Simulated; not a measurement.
# Scatterers in a linear Co chain, part 2 of 8

Wanted: T(E), conductance and thermopower of the chain with each of a few defects.

DFT PBEsol, plane waves, PAW; relaxation of a chain's period (the session's first sound run).

So far. Step 2 (Relaxing the period): The cell's length comes to 2.123 Å with an absolute moment of 2.22 μB a cell.

### 3. The wire at its relaxed period

This step: DFT PBEsol, plane waves, PAW; channels and complex bands of a perfect chain.

At the relaxed period the Bloch states of the perfect chain are found at each energy: those that move forward count the open channels, and those that decay describe how a disturbance dies away inside the wire itself. An energy step of 0.035 eV is under the 0.039 eV that the program asks for its thermal average at 300 K.

input.yaml

```yaml
crystal:
  lattice:
    - [7.5, 0.0, 0.0]
    - [0.0, 7.5, 0.0]
    - [0.0, 0.0, 2.1231473408]
  atoms:
    - { symbol: Co, position: [0.5, 0.5, 0.0], spin: 2.02 }
magnetization:
  spin_polarized: true
kpoints:
  mp_grid: { grid: [1, 1, 38] }
scf:
  occupations: { method: fermi_dirac, width: 0.05 }
hamiltonian:
  xc: pbesol
output:
  transmission:
    e_range: [-2, 2]
    de: 0.035
    kmesh: [1, 1]
    reduced_basis: true
    leads: [[0, 0]]
```

Started as:

```console
$ dft run input.yaml --threads 4 --pin off --max-ram 8192MiB --backend cpu --events-out ev --progress --plain --runs-dir out
```

Numbers of over 12 decimals in the logs are rounded to 6 here.

Log:

```text
[...]
Crystal: 1 atoms, lattice volume = 119.427 Å³
Basis set: ecut = 420 eV, 2335 PW (Γ)
Bands: 14, of which v1, the nominal top of the filled ones, is band 9 counted from 1 (8 counted from 0)
Symmetry: 16 space group operations
[...]
k-points: 20 of 38
[...]
Starting moments: Σ|m| = 2.02 μB on 1 of 1 site
[...]
SCF iter   1: F=—  HF=-5088.324763 eV  |F-HF|=—  |Δ(HF+E_count)|=         —  Δρ=2.96e-2 (↑2.96e-2 ↓1.36e-2)  dr2=9.94e-1  dr2_m=4.15e-1  M=2.318 μB ∫|m|=2.330 μB  β_m=0.30  ethr=3.10e-3  ⟨swp⟩=5.3  Hψ=3277  notcnv=0
[...]
SCF iter   9: F=-5089.383656 eV  HF=-5089.383656 eV  |F-HF|=9.69e-10  |Δ(HF+E_count)|=   2.40e-8  Δρ=1.35e-6 (↑5.40e-7 ↓1.35e-6)  dr2=4.33e-10  dr2_m=6.56e-10  M=2.207 μB ∫|m|=2.230 μB  ethr=2.39e-11  ⟨swp⟩=3.5  Hψ=2506  notcnv=0
SCF 1 converged in 9 iterations: F = -5089.383656 eV  dr2 = 4.33e-10
[...]
transmission: 6 of 36 steps passed
transmission: 9 of 36 steps passed
[...]
transmission: 36 of 36 steps passed
SCF converged after 9 iterations
Magnetization: 2.2065 μB (9.6033 up, 7.3967 down)
Absolute magnetization: 2.2296 μB (∫|ρ↑−ρ↓|, with the PAW one-centre terms)
[...]
Per-site moments (μB) at R_I (Å): [(2.025748, 0.87579827808)]
Free energy (F): -5089.383656 eV
[...]
Internal energy: -5089.365100 eV  (E = F + TS)
E sigma→0 (E₀):  -5089.374378 eV
Entropy (-TS):   -0.018556 eV (-18.556 meV/atom)
Fermi energy:    -2.519520 eV
[...]
--- Band table (eV; the first three rows and the last of 40) ---
  k-point 0 ↑: bands = [... 5 lower, -5.0073, -5.0066, -4.8217, -3.2002, -3.2002, -0.4973, -0.4973, 1.7703, ... 1 higher]
  k-point 1 ↑: bands = [... 5 lower, -5.0028, -5.0021, -4.8065, -3.2371, -3.2371, -0.4533, -0.4533, 1.7925, ... 1 higher]
  k-point 2 ↑: bands = [... 5 lower, -4.9893, -4.9886, -4.7610, -3.3415, -3.3415, -0.3266, -0.3266, 1.8593, ... 1 higher]
  k-point 19 ↓: bands = [... 5 lower, -4.3841, -2.0906, -2.0877, -1.1893, 2.1106, 6.4612, 8.1814, 8.1814, ... 1 higher]
--- Transmission ---
  basis      : 497 plane waves across, 3 finite elements along
  points     : 1, standing for a mesh of 1 x 1
  filling    : by the input's occupations and mesh, since the crystals that have channels conduct as metals do. If one of these is a semiconductor, that mesh has misplaced its level
  energies   : 115 from -2.000000 to 1.990000 eV about the Fermi level, 0.035000 eV apart; the leads are filled to 0.000000 eV, and channels, transmission and decay are at -0.005000 eV
  crystal 0  : Co1, at the sites [0, 0], period 2.1231 Å: whole cells are its period
    offset         : up to 0.0000 Å between an atom of the period and one for which it stands
    filled         : 8.6 meV under the level at which it is neutral
    channels       : 1.000000e0 up, 6.000000e0 down
    conductance    : 4.8210e14 S/m² at 300 K; may be off by some 0.0 % by where its bands' edges are placed, 0.0 % from the distance to neutral
```

Run time: 18 s. Hardware: 4 threads of Arm Neoverse V1, shared host; peak memory 0.45 GiB; 62 s of CPU time.

Reading the cycles: dr2 is the Hartree energy of the density residual (eV), the measure of convergence; HF is the Harris–Foulkes estimate of the energy, which meets the free energy F at convergence.

Numbers from this step:

```yaml
energy_at_zero_smearing: -5089.3744 eV
total_moment: 2.207 μB
absolute_moment: 2.230 μB
channels_at_the_energy_nearest_the_fermi_level_spin_up: 1
channels_at_the_energy_nearest_the_fermi_level_spin_down: 6
conductance_of_the_lead_as_this_run_defines_it: 3.500 G₀
band_gap: 0 eV
```

Table of open channels of the lead by energy, zero at the Fermi level:

```csv
energy (eV),spin up,spin down
-2.000,6,1
-1.790,4,3
-1.615,4,3
-1.405,4,3
-1.195,4,3
-0.985,4,4
-0.810,4,4
-0.600,1,4
-0.390,1,6
-0.215,1,6
-0.005,1,6
0.205,1,6
0.415,1,6
0.590,1,4
0.800,1,4
1.010,1,4
1.185,1,4
1.395,1,3
1.605,1,1
1.815,1,1
```

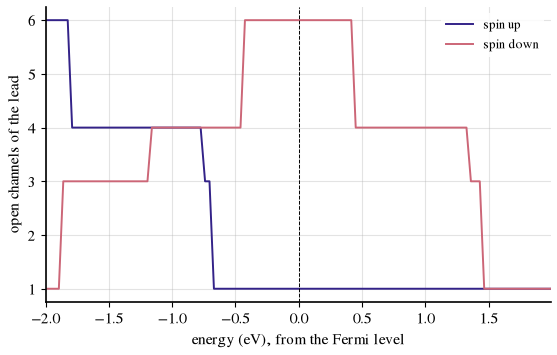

Open channels of the lead against energy.

Spin up; the slowest values at each energy, most degenerate partners merged, listed up to 1.5 1/Å. Table of Im kz of the slowest decaying states by energy, zero at the Fermi level:

```csv
energy (eV),decay 1 (Å⁻¹),decay 2 (Å⁻¹),decay 3 (Å⁻¹),decay 4 (Å⁻¹)
-2.000,1.27,1.31,1.45,-
-1.510,0.585,0.588,1.23,1.26
-0.985,0.889,0.890,1.18,1.20
-0.495,0.167,0.280,1.06,1.06
-0.005,0.282,0.463,1.08,1.10
0.485,0.318,0.582,1.02,1.07
1.010,0.306,0.676,0.948,1.03
1.500,0.245,0.746,0.874,1.00
```

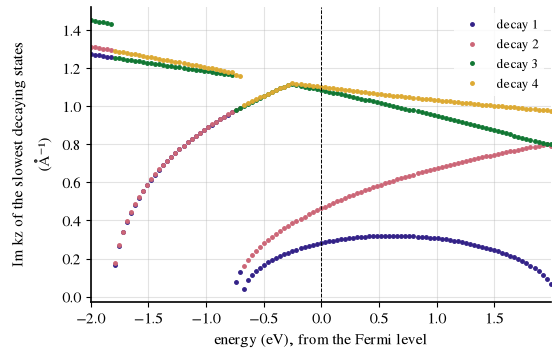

Im kz of the slowest decaying states against energy.

Spin down; the slowest values at each energy, most degenerate partners merged, listed up to 1.5 1/Å. Im kz of the slowest decaying states against energy, zero at the Fermi level:

```csv
energy (eV),decay 1 (Å⁻¹),decay 2 (Å⁻¹),decay 3 (Å⁻¹),decay 4 (Å⁻¹)
-2.0000,0.236,0.553,1.05,1.07
-1.7550,0.465,0.986,0.999,1.23
-1.5100,0.353,0.911,0.923,1.20
-1.2650,0.172,0.821,0.832,1.18
-0.9850,0.691,0.701,1.15,1.22
-0.7400,0.531,0.542,1.12,1.19
-0.4950,0.240,0.260,1.09,1.16
-0.2500,1.07,1.13,1.30,1.47
-0.0050,1.04,1.10,1.27,1.45
0.2400,1.02,1.07,1.24,1.43
0.4850,0.230,0.236,0.989,1.04
0.7650,0.549,0.551,0.960,1.00
1.0100,0.698,0.699,0.935,0.967
1.2550,0.807,0.808,0.912,0.931
1.5000,0.0507,0.216,0.891,0.894
1.7450,0.112,0.333,0.855,0.871
```

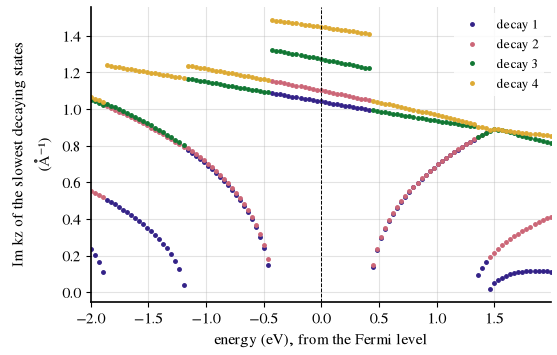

Im kz of the slowest decaying states, plotted against energy.

By hand: the program gives 4.8210 × 10^14 S/m² over the cell's cross-section of 56.25 Å² = 5.625 × 10^-19 m², so one cell conducts 2.712 × 10^-4 S. Divided by G0 = 2e²/h = 7.748 × 10^-5 S this is 3.50 G0, a resistance of 3.69 kΩ.

At the computed energy nearest the Fermi level there are 1 spin-up and 6 spin-down channels, and the thermal average gives 3.50 G₀.

(Part 2 of 8 ends here.)

[Logs are printed without paths, hosts, clocks, repeated set-up lines and the standing remarks that a program may print on its own settings, such as how far it seeks lower states.]

[Hosts, paths, dates, database ids (printed as entryN), source tags and the programs' standing remarks are cut or masked in the printed files.]
